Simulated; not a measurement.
# Relaxation around Sc on the C site in C

Sc on the C site in C, a crystal with space group Fd3̄m: charge state +1, in a supercell of 128 atoms whose total spin moment was set to 2 μB. The atoms were relaxed with PBEsol.

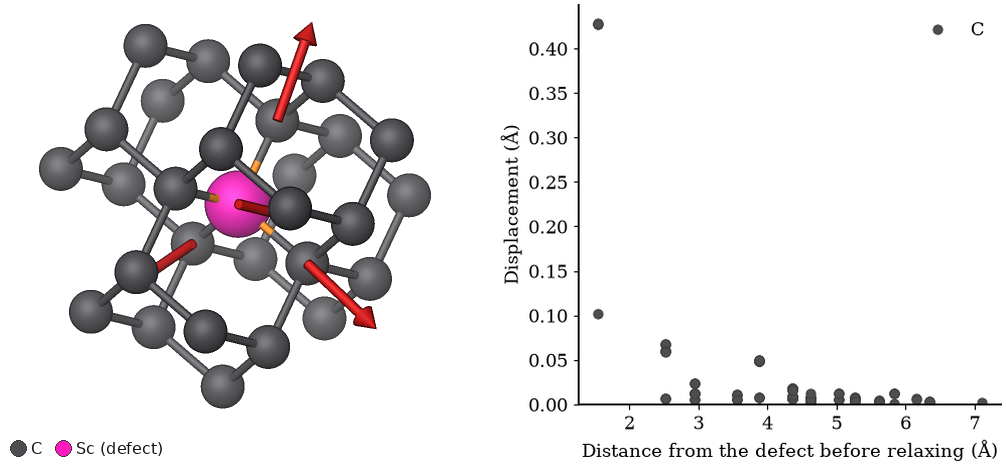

Left: the surroundings of the defect before relaxing, with arrows 4 times as long as the displacements. Right: how far each other atom moves.

The nearest neighbours of the Sc atom are four C. Their distance from it grows from 1.54 to 1.92 Å on average. They don't all do so alike: afterwards they lie between 1.88 and 2.05 Å away. Sc itself leaves the site's centre by 0.41 Å. The largest displacement of another atom is 0.43 Å; beyond 5.0 Å, half the shortest distance between a defect and its periodic image, no atom moves by more than 0.02 Å.

Cost of the run (relaxation of atoms, PBEsol, spin-polarised, ScC127, 128 atoms, charge +1, k-mesh 1×1×1, cutoff 420 eV): 7.2 min of wall time on 4 threads of Arm Neoverse V2, shared host.
